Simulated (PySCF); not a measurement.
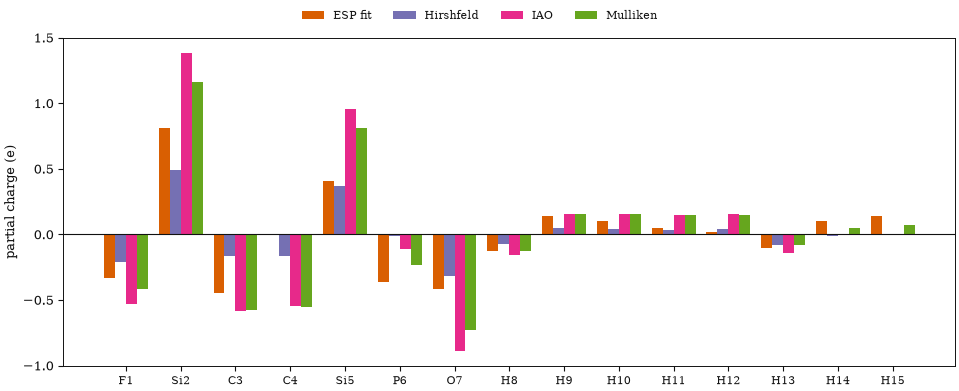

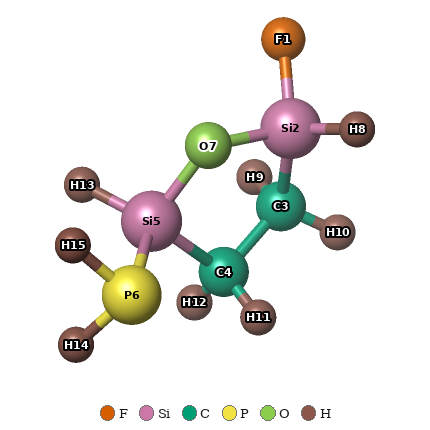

Atomic charges of C₂H₈FOPSi₂, SMILES F[Si@@H]1CC[Si@@H](P)O1 by 4 schemes, PBE0/pcSseg-1 with PySCF, at a GFN2-xTB geometry (no frequency check).

**On which atom do the schemes disagree most?**

On Si2: ESP fit 0.81, Hirshfeld 0.49, IAO 1.39, Mulliken 1.16 e.

**Which atom is the most negative in each scheme?**

ESP fit: C3 (−0.45 e); Hirshfeld: O7 (−0.32 e); IAO: O7 (−0.89 e); Mulliken: O7 (−0.73 e).

Note: the tight-binding geometry is rougher than a DFT one and adds to the error; one conformer of a flexible molecule.

Timing: a run of the PBE0/pcSseg-1 NMR shielding calculation behind this (15 atoms in its input) took 13 s of wall time on one thread of AMD EPYC 9R45, with a peak memory of 0.82 GiB. The host was shared, so the time is rough.
